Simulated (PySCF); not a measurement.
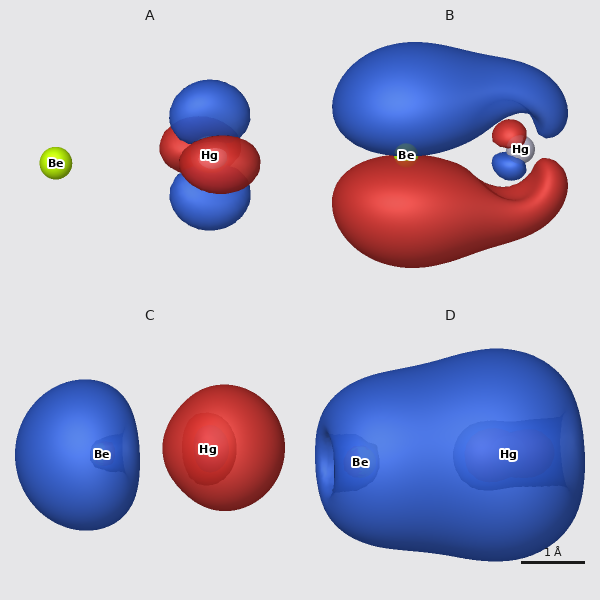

Figure 1: BeHg (charge +1, doublet). Four frontier α-spin orbitals, each drawn at the value that holds 80 % of its norm (blue and red are the two phases), in no order; of a degenerate pair one member is drawn.

Core potentials replace the inner electrons of Hg.

Method: PBE0/def2-SVPD, non-relativistic Hamiltonian with scalar-relativistic core potentials where named, at a bond length of 2.434 Å (PySCF).

Label each orbital by symmetry, say whether it is occupied, and order them by energy.

Orbital A: δ, occupied in this spin, −18.62 eV; almost wholly on Hg.
Orbital D: σ, occupied in this spin, −15.31 eV; shared between the atoms (Be 30 %, Hg 70 %).
Orbital C: σ, occupied in this spin, −12.08 eV; mainly on Be (70 %).
Orbital B: π, empty in this spin, −7.81 eV; mainly on Be (85 %).
